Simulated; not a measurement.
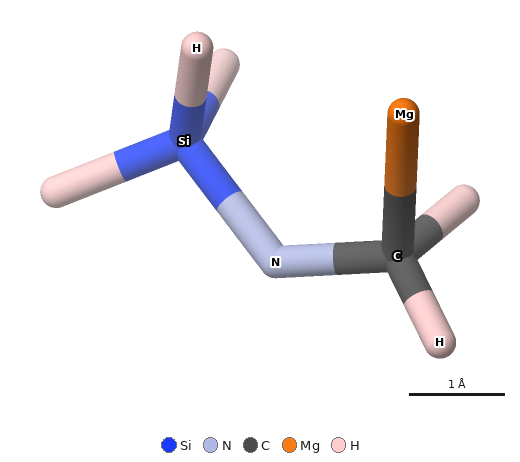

The input geometry (stick view, seen at a tilt). Sticks mark near contacts.

## Run report: CH₅MgNSi, geometry relaxation (part 1 of 2)

System: CH₅MgNSi.
Method: UKS B3LYP/def2-SVP.

It belongs to a series of runs on one base structure; here: end point A relaxed.

Input file:
```yaml
crystal:
  periodic: [false, false, false]
  atoms:
    - { symbol: Si, position_ang: [-0.02921, 1.08349, -0.79517] }
    - { symbol: "N", position_ang: [0.87782, -0.00044, 0.10773] }
    - { symbol: C, position_ang: [0.41289, -0.8389, 1.00685] }
    - { symbol: Mg, position_ang: [-1.00506, -2.09701, -0.15694] }
    - { symbol: H, position_ang: [0.89625, 1.78247, -1.67596] }
    - { symbol: H, position_ang: [-0.93903, 2.02514, -0.11148] }
    - { symbol: H, position_ang: [-0.99604, 0.09523, -1.54907] }
    - { symbol: H, position_ang: [-0.36091, -0.5159, 1.73599] }
    - { symbol: H, position_ang: [1.14328, -1.53408, 1.43805] }
magnetization:
  spin_polarized: true
basis:
  gaussian: { orbitals: def2-SVP }
hamiltonian:
  xc: b3lyp
relax:
  f_tol: 0.02
  max_steps: 50
```

Run as:
```bash
dft run input.yaml --threads 2 --pin off --max-ram 3072MiB --backend cpu --events-out ev --progress --plain --runs-dir out
```

Output:
```
The last accepted step is kept in [file] (removed where the run ends without a failure and the disk answers)
Engine: dft, x86_64-unknown-linux-gnu
Functional definition: B3LYP
  parameter a0 = 0.2
  parameter ax = 0.72
  parameter ac = 0.81
  exchange = (1 - a0 - ax)*slater_x + ax*b88_x + a0*exact_x
  correlation = (1 - ac)*vwn_rpa_c + ac*lyp_c
926 factors; integrals over basis functions are off by at most 2.7e-4 eV
mean field evaluation 1: about -15903.1366 eV, gradient 5.7e1 eV
mean field evaluation 2: about -15615.5193 eV, gradient 1.5e2 eV
mean field evaluation 4: about -15916.7603 eV, gradient 3.4e1 eV
mean field evaluation 8: about -15923.6748 eV, gradient 3.7e-1 eV
mean field evaluation 16: about -15923.6982 eV, gradient 1.8e-5 eV
mean field -15923.69815125 eV, -585.1851135882 hartree, gradient 1.8e-5 eV, S^2 0.000000; 1 other end points of the search recorded, 0 dependent functions left out
the calculation of the forces begins
reference -15923.69842646 eV, -585.1851237020 hartree; 22, 22 occupied and 67, 67 virtual orbitals, 926 factors
relax step   1: F+E_penalty+E_count = -15923.69815125 eV  Δ(F+E_penalty+E_count) = +0.000e0 eV  max|allowed force component| = 1.306e0 eV/Å  Δτ_max = 0.0000 Å  (58 SCF iters, accepted)
these checks for a lower state are left out or cut short: starts, cluster_reference, orbital_swaps, neighbouring_geometries, increment
926 factors; integrals over basis functions are off by at most 2.9e-4 eV
mean field -15923.93295250 eV, -585.1937423748 hartree, gradient 1.9e-5 eV, S^2 0.000000; 0 other end points of the search recorded, 0 dependent functions left out
[... from here on the field's lines of each further geometry are left out, up to the last ...]
relax step   2: F+E_penalty+E_count = -15923.93295250 eV  Δ(F+E_penalty+E_count) = -2.348e-1 eV  max|allowed force component| = 1.044e0 eV/Å  Δτ_max = 0.1073 Å  (38 SCF iters, accepted)
relax step   3: F+E_penalty+E_count = -15924.08814912 eV  Δ(F+E_penalty+E_count) = -1.552e-1 eV  max|allowed force component| = 1.078e0 eV/Å  Δτ_max = 0.1934 Å  (38 SCF iters, accepted)
relax step   4: F+E_penalty+E_count = -15924.20473919 eV  Δ(F+E_penalty+E_count) = -1.166e-1 eV  max|allowed force component| = 5.371e-1 eV/Å  Δτ_max = 0.1955 Å  (35 SCF iters, accepted)
relax step   5: F+E_penalty+E_count = -15924.28796121 eV  Δ(F+E_penalty+E_count) = -8.322e-2 eV  max|allowed force component| = 6.612e-1 eV/Å  Δτ_max = 0.1909 Å  (34 SCF iters, accepted)
relax step   6: F+E_penalty+E_count = -15924.36682127 eV  Δ(F+E_penalty+E_count) = -7.886e-2 eV  max|allowed force component| = 2.185e-1 eV/Å  Δτ_max = 0.2000 Å  (33 SCF iters, accepted)
relax step   7: F+E_penalty+E_count = -15924.41120473 eV  Δ(F+E_penalty+E_count) = -4.438e-2 eV  max|allowed force component| = 2.344e-1 eV/Å  Δτ_max = 0.1950 Å  (33 SCF iters, accepted)
relax step   8: F+E_penalty+E_count = -15924.44418997 eV  Δ(F+E_penalty+E_count) = -3.299e-2 eV  max|allowed force component| = 3.306e-1 eV/Å  Δτ_max = 0.1951 Å  (34 SCF iters, accepted)
relax step   9: F+E_penalty+E_count = -15924.46891780 eV  Δ(F+E_penalty+E_count) = -2.473e-2 eV  max|allowed force component| = 1.148e-1 eV/Å  Δτ_max = 0.2000 Å  (33 SCF iters, accepted)
relax step  10: F+E_penalty+E_count = -15924.48397028 eV  Δ(F+E_penalty+E_count) = -1.505e-2 eV  max|allowed force component| = 2.590e-1 eV/Å  Δτ_max = 0.1974 Å  (34 SCF iters, accepted)
relax step  11: F+E_penalty+E_count = -15924.49297148 eV  Δ(F+E_penalty+E_count) = -9.001e-3 eV  max|allowed force component| = 1.282e-1 eV/Å  Δτ_max = 0.1544 Å  (33 SCF iters, accepted)
relax step  12: F+E_penalty+E_count = -15924.41303846 eV  Δ(F+E_penalty+E_count) = +7.993e-2 eV  max|allowed force component| = 8.745e-1 eV/Å  Δτ_max = 0.1428 Å  (34 SCF iters, rejected (line search))
relax step  13: F+E_penalty+E_count = -15924.49618038 eV  Δ(F+E_penalty+E_count) = -3.209e-3 eV  max|allowed force component| = 8.043e-2 eV/Å  Δτ_max = 0.0691 Å  (34 SCF iters, accepted)
relax step  14: F+E_penalty+E_count = -15924.49926447 eV  Δ(F+E_penalty+E_count) = -3.084e-3 eV  max|allowed force component| = 5.170e-2 eV/Å  Δτ_max = 0.0996 Å  (32 SCF iters, accepted)
relax step  15: F+E_penalty+E_count = -15924.50142758 eV  Δ(F+E_penalty+E_count) = -2.163e-3 eV  max|allowed force component| = 1.528e-1 eV/Å  Δτ_max = 0.1466 Å  (34 SCF iters, accepted)
relax step  16: F+E_penalty+E_count = -15924.50330141 eV  Δ(F+E_penalty+E_count) = -1.874e-3 eV  max|allowed force component| = 1.284e-1 eV/Å  Δτ_max = 0.0341 Å  (32 SCF iters, accepted)
relax step  17: F+E_penalty+E_count = -15924.50772659 eV  Δ(F+E_penalty+E_count) = -4.425e-3 eV  max|allowed force component| = 1.261e-1 eV/Å  Δτ_max = 0.0861 Å  (32 SCF iters, accepted)
relax step  18: F+E_penalty+E_count = -15924.51068678 eV  Δ(F+E_penalty+E_count) = -2.960e-3 eV  max|allowed force component| = 2.730e-1 eV/Å  Δτ_max = 0.1958 Å  (32 SCF iters, accepted)
relax step  19: F+E_penalty+E_count = -15924.51394292 eV  Δ(F+E_penalty+E_count) = -3.256e-3 eV  max|allowed force component| = 3.390e-1 eV/Å  Δτ_max = 0.0428 Å  (34 SCF iters, accepted)
relax step  20: F+E_penalty+E_count = -15924.51901963 eV  Δ(F+E_penalty+E_count) = -5.077e-3 eV  max|allowed force component| = 2.650e-1 eV/Å  Δτ_max = 0.0719 Å  (33 SCF iters, accepted)
relax step  21: F+E_penalty+E_count = -15924.52324428 eV  Δ(F+E_penalty+E_count) = -4.225e-3 eV  max|allowed force component| = 3.528e-1 eV/Å  Δτ_max = 0.1953 Å  (33 SCF iters, accepted)
relax step  22: F+E_penalty+E_count = -15924.52907610 eV  Δ(F+E_penalty+E_count) = -5.832e-3 eV  max|allowed force component| = 1.068e-1 eV/Å  Δτ_max = 0.0211 Å  (34 SCF iters, accepted)
relax step  23: F+E_penalty+E_count = -15924.53535791 eV  Δ(F+E_penalty+E_count) = -6.282e-3 eV  max|allowed force component| = 1.449e-1 eV/Å  Δτ_max = 0.1160 Å  (33 SCF iters, accepted)
relax step  24: F+E_penalty+E_count = -15924.53932760 eV  Δ(F+E_penalty+E_count) = -3.970e-3 eV  max|allowed force component| = 2.629e-1 eV/Å  Δτ_max = 0.1952 Å  (33 SCF iters, accepted)
relax step  25: F+E_penalty+E_count = -15924.54240740 eV  Δ(F+E_penalty+E_count) = -3.080e-3 eV  max|allowed force component| = 3.178e-1 eV/Å  Δτ_max = 0.1471 Å  (34 SCF iters, accepted)
relax step  26: F+E_penalty+E_count = -15924.55334974 eV  Δ(F+E_penalty+E_count) = -1.094e-2 eV  max|allowed force component| = 2.453e-1 eV/Å  Δτ_max = 0.0675 Å  (34 SCF iters, accepted)
relax step  27: F+E_penalty+E_count = -15924.56209718 eV  Δ(F+E_penalty+E_count) = -8.747e-3 eV  max|allowed force component| = 1.309e-1 eV/Å  Δτ_max = 0.1296 Å  (34 SCF iters, accepted)
relax step  28: F+E_penalty+E_count = -15924.57278963 eV  Δ(F+E_penalty+E_count) = -1.069e-2 eV  max|allowed force component| = 6.687e-2 eV/Å  Δτ_max = 0.1953 Å  (33 SCF iters, accepted)
relax step  29: F+E_penalty+E_count = -15924.58319829 eV  Δ(F+E_penalty+E_count) = -1.041e-2 eV  max|allowed force component| = 6.620e-2 eV/Å  Δτ_max = 0.1956 Å  (34 SCF iters, accepted)
relax step  30: F+E_penalty+E_count = -15924.59188536 eV  Δ(F+E_penalty+E_count) = -8.687e-3 eV  max|allowed force component| = 1.263e-1 eV/Å  Δτ_max = 0.1909 Å  (32 SCF iters, accepted)
relax step  31: F+E_penalty+E_count = -15924.59662890 eV  Δ(F+E_penalty+E_count) = -4.744e-3 eV  max|allowed force component| = 1.370e-1 eV/Å  Δτ_max = 0.1924 Å  (34 SCF iters, accepted)
relax step  32: F+E_penalty+E_count = -15924.59670636 eV  Δ(F+E_penalty+E_count) = -7.746e-5 eV  max|allowed force component| = 1.146e-1 eV/Å  Δτ_max = 0.0380 Å  (34 SCF iters, accepted)
relax step  33: F+E_penalty+E_count = -15924.59665027 eV  Δ(F+E_penalty+E_count) = +5.609e-5 eV  max|allowed force component| = 1.335e-1 eV/Å  Δτ_max = 0.0180 Å  (30 SCF iters, rejected (line search))
relax step  34: F+E_penalty+E_count = -15924.59724304 eV  Δ(F+E_penalty+E_count) = -5.367e-4 eV  max|allowed force component| = 6.810e-2 eV/Å  Δτ_max = 0.0090 Å  (30 SCF iters, accepted)
the calculation of the forces begins
reference -15924.59774556 eV, -585.2181730693 hartree; 22, 22 occupied and 67, 67 virtual orbitals, 926 factors
relax step  35: F+E_penalty+E_count = -15924.59746367 eV  Δ(F+E_penalty+E_count) = -2.206e-4 eV  max|allowed force component| = 1.295e-2 eV/Å  Δτ_max = 0.0106 Å  (31 SCF iters, accepted)
```

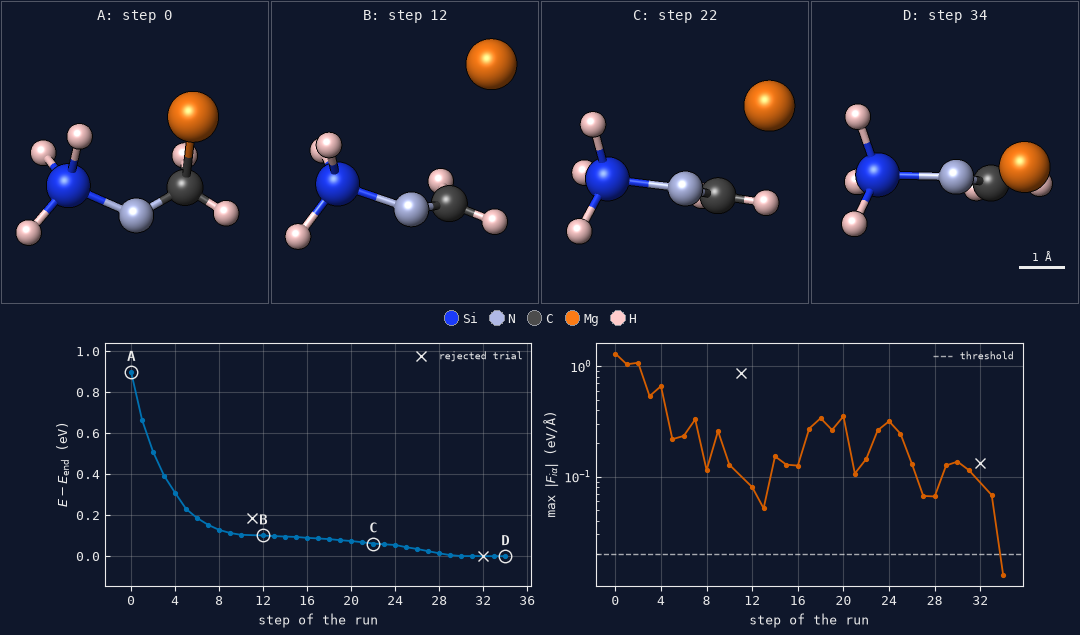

Frames of the relaxation (ball-and-stick view, seen at a tilt) above the curves, on which the letters mark them (the first geometry is step 0 here and step 1 in the log).

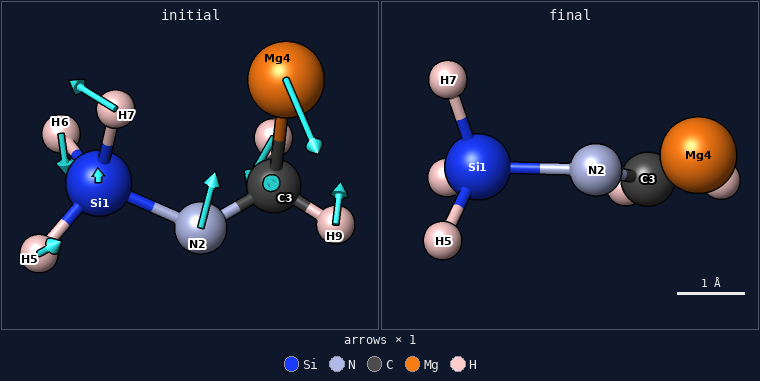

Before (left) and after (right) the relaxation, at one scale (ball-and-stick view, seen at a tilt). The teal arrows give the displacements, at true length. The energy falls by 0.899 eV in 34 geometry steps. Largest force component: 1.3 eV/Å at the start, 0.013 eV/Å at the end. The line search rejected the trial steps at points 11, 32 (counted from 0) and went back. Mg4 moves most after the best rigid fit: 1.89 Å. Largest moves by element: Mg 1.89 Å, H 1.04 Å, N 0.93 Å, C 0.42 Å, Si 0.25 Å. Among the contacts that change: C3–Mg4 2.224 → 3.477 Å, Si1–N2 1.677 → 1.776 Å, Si1–H7 1.575 → 1.487 Å, N2–C3 1.314 → 1.267 Å. Bonds break: C3–Mg4 (2.22 → 3.48 Å). Among the angles that change: N2–Si1–H6 119.7° → 111.3°, N2–Si1–H7 100.6° → 107.6°, H6–Si1–H7 104.1° → 110.2°. (Atoms are counted from 1 in the order of the input.)

```
926 factors; integrals over basis functions are off by at most 4.1e-4 eV
mean field -15924.59746367 eV, -585.2181627100 hartree, gradient 1.3e-5 eV, S^2 0.000000; 1 other end points of the search recorded, 0 dependent functions left out
the calculation of the forces begins
reference -15924.59774556 eV, -585.2181730693 hartree; 22, 22 occupied and 67, 67 virtual orbitals, 926 factors
Total energy: -15924.59774556 eV, -585.2181730693 hartree
Atom 0 at    -0.204191     1.036491    -0.835549 Å, force     0.003938     0.006168     0.003154 eV/Å
Atom 1 at    -0.009709    -0.474525     0.077179 Å, force    -0.001596     0.003653    -0.010678 eV/Å
Atom 2 at     0.386157    -0.551370     1.278287 Å, force    -0.010480    -0.005385     0.012945 eV/Å
Atom 3 at    -0.520130    -3.101003    -0.904698 Å, force    -0.000589     0.000822    -0.000643 eV/Å
Atom 4 at     0.671222     0.952576    -2.034534 Å, force    -0.001768    -0.002643    -0.000530 eV/Å
Atom 5 at     0.170075     2.223535    -0.005297 Å, force    -0.001074     0.000602    -0.000709 eV/Å
Atom 6 at    -1.628738     1.130272    -1.251653 Å, force     0.001575    -0.004355    -0.000662 eV/Å
Atom 7 at     0.658967     0.322889     1.904885 Å, force     0.003971     0.000028    -0.002389 eV/Å
Atom 8 at     0.476338    -1.538866     1.771380 Å, force     0.006022     0.001110    -0.000490 eV/Å
Dipole moment:     0.172892     0.691899     0.372953 e Å
```

Trajectory as extended XYZ (Å, eV, eV/Å), 35 frames, from step=1 to step=35:
```
9
Properties=species:S:1:pos:R:3:forces:R:3 step=1 energy=-15923.69815
Si   -0.0292    1.0835   -0.7952   -0.6611   0.0200  -0.7052
N     0.8778   -0.0004    0.1077    0.3116  -0.8925   0.3983
C     0.4129   -0.8389    1.0069    1.0971   1.3056   0.9391
Mg   -1.0051   -2.0970   -0.1569   -0.6489  -0.6059  -0.6381
H     0.8962    1.7825   -1.6760    0.1064   0.4283  -0.5061
H    -0.9390    2.0251   -0.1115   -0.2343   0.2943   0.1951
H    -0.9960    0.0952   -1.5491    0.2890   0.2076   0.1443
H    -0.3609   -0.5159    1.7360   -0.1535  -0.2060   0.0461
H     1.1433   -1.5341    1.4381   -0.1062  -0.5514   0.1264
9
Properties=species:S:1:pos:R:3:forces:R:3 step=2 energy=-15923.93295
Si   -0.0209    1.0817   -0.8020   -0.4135   0.2773  -0.5054
N     0.8968   -0.0048    0.1241   -0.0673  -0.9777   0.9800
C     0.4499   -0.7924    1.0840    1.0436   0.7156  -0.1690
Mg   -1.0199   -2.1035   -0.2174   -0.4519  -0.4213  -0.3870
H     0.8360    1.8257   -1.7534    0.0172   0.0562  -0.0610
H    -0.9456    2.0322   -0.1137   -0.0381   0.0597   0.0872
H    -0.9468    0.0864   -1.5521    0.1462   0.1008   0.0993
H    -0.3531   -0.4965    1.7961    0.0867  -0.1049  -0.0418
H     1.1036   -1.6287    1.4345   -0.3228   0.2942  -0.0023
9
Properties=species:S:1:pos:R:3:forces:R:3 step=3 energy=-15924.08815
Si   -0.0181    1.0882   -0.8049   -0.3524   0.1917  -0.3199
N     0.9127   -0.0080    0.1319   -0.2390  -0.9697   1.0782
C     0.4891   -0.7574    1.1197    0.8947   0.8197  -0.6025
Mg   -1.1331   -2.2190   -0.3234   -0.2069  -0.2312  -0.1092
H     0.8186    1.8427   -1.7774    0.0112  -0.0384   0.0854
H    -0.9380    2.0407   -0.0976    0.0583  -0.0295   0.0364
H    -0.9222    0.0886   -1.5403    0.0779   0.1327  -0.0008
H    -0.3291   -0.4742    1.8146   -0.0635  -0.0532  -0.0870
H     1.1201   -1.6017    1.4774   -0.1802   0.1780  -0.0805
9
Properties=species:S:1:pos:R:3:forces:R:3 step=4 energy=-15924.20474
Si   -0.0266    1.0871   -0.8090   -0.0683   0.1527  -0.0922
N     0.9385   -0.0081    0.1429   -0.0025  -0.1989   0.4371
C     0.5712   -0.6769    1.1719   -0.2671   0.0174  -0.5371
Mg   -1.2562   -2.3598   -0.3801   -0.1848  -0.2596  -0.0647
H     0.8122    1.8530   -1.7731    0.0142  -0.0520   0.1150
H    -0.9212    2.0425   -0.0693    0.0688  -0.0977   0.0162
H    -0.9060    0.1061   -1.5535    0.0141   0.1110  -0.0398
H    -0.3449   -0.4654    1.7785    0.2839   0.0732   0.0084
H     1.1329   -1.5786    1.4917    0.1417   0.2540   0.1570
9
Properties=species:S:1:pos:R:3:forces:R:3 step=5 energy=-15924.28796
Si   -0.0287    1.0994   -0.8141    0.0312  -0.1143   0.0398
N     0.9382   -0.0136    0.1379    0.1127   0.2541  -0.5417
C     0.5753   -0.6745    1.1513   -0.3337   0.0423   0.6612
Mg   -1.3663   -2.5129   -0.4098   -0.1251  -0.1851  -0.0410
H     0.8357    1.8659   -1.7461    0.0322   0.0270   0.0474
H    -0.9081    2.0420   -0.0479    0.0379  -0.0453   0.0293
H    -0.9038    0.1473   -1.5827   -0.0229   0.1133  -0.0824
H    -0.3311   -0.4431    1.7728    0.2215  -0.1101  -0.1437
H     1.1888   -1.5105    1.5386    0.0461   0.0182   0.0311
9
Properties=species:S:1:pos:R:3:forces:R:3 step=6 energy=-15924.36682
Si   -0.0333    1.0678   -0.8317   -0.0661   0.1747  -0.0302
N     0.9317   -0.0734    0.0811    0.0151  -0.2185   0.2139
C     0.6076   -0.6293    1.1763   -0.1007   0.2111  -0.0093
Mg   -1.4864   -2.6579   -0.4772   -0.1000  -0.1476  -0.0231
H     0.8562    1.9055   -1.6780    0.0006  -0.0265   0.0033
H    -0.8957    1.9662    0.0062    0.0070  -0.0583   0.0087
H    -0.9217    0.2106   -1.6815    0.0389   0.0641  -0.0570
H    -0.2798   -0.3470    1.7962    0.1535  -0.0286  -0.0875
H     1.2215   -1.4425    1.6085    0.0517   0.0296  -0.0189
9
Properties=species:S:1:pos:R:3:forces:R:3 step=7 energy=-15924.41121
Si   -0.0358    1.0661   -0.8371    0.0561   0.0772   0.0342
N     0.9288   -0.1061    0.0586   -0.0224  -0.0336   0.1639
C     0.6399   -0.5899    1.1951   -0.2344   0.0204  -0.1240
Mg   -1.6026   -2.8087   -0.5190   -0.0716  -0.1058  -0.0202
H     0.8712    1.9270   -1.6449   -0.0167  -0.0166   0.0585
H    -0.8975    1.9268    0.0433    0.0223  -0.0604  -0.0389
H    -0.9084    0.2701   -1.7505    0.0000   0.0098  -0.0314
H    -0.2463   -0.2903    1.8075    0.1859   0.0469  -0.0270
H     1.2508   -1.3950    1.6471    0.0808   0.0620  -0.0152
9
Properties=species:S:1:pos:R:3:forces:R:3 step=8 energy=-15924.44419
Si   -0.0375    1.0569   -0.8440    0.0268   0.0366  -0.0657
N     0.9182   -0.1431    0.0294   -0.1749  -0.1426   0.3306
C     0.6564   -0.5646    1.1997    0.0444   0.1612  -0.1292
Mg   -1.7219   -2.9574   -0.5606   -0.0464  -0.0693  -0.0156
H     0.8931    1.9591   -1.5811   -0.0430  -0.0381   0.0606
H    -0.9117    1.8689    0.0676   -0.0035  -0.0348  -0.0390
H    -0.8948    0.3234   -1.8310    0.0919   0.0450   0.0844
H    -0.1813   -0.1943    1.8424    0.1374  -0.0121  -0.1210
H     1.2795   -1.3490    1.6776   -0.0327   0.0541  -0.1052
9
Properties=species:S:1:pos:R:3:forces:R:3 step=9 energy=-15924.46892
Si   -0.0323    1.0706   -0.8427   -0.0028  -0.1148  -0.0292
N     0.8914   -0.1691    0.0026   -0.0235   0.0832   0.0876
C     0.6780   -0.5270    1.1971    0.0148  -0.0907   0.1126
Mg   -1.8411   -3.1169   -0.5794   -0.0252  -0.0401  -0.0134
H     0.9212    2.0002   -1.5025   -0.0111   0.0251  -0.0061
H    -0.9555    1.8273    0.0625    0.0018   0.0378   0.0156
H    -0.8379    0.3429   -1.8601   -0.0266   0.0595  -0.1044
H    -0.1023   -0.0902    1.8659    0.1044   0.0011  -0.0550
H     1.2786   -1.3378    1.6566   -0.0318   0.0389  -0.0076
```

Run time: the B3LYP/def2-SVP relaxation behind this (9 atoms in its input) took 1.7 min (wall time) on 2 threads of Intel Xeon Platinum 8375C (Ice Lake), with a peak memory of 0.28 GiB. The host was shared with other jobs. The program was a development build.
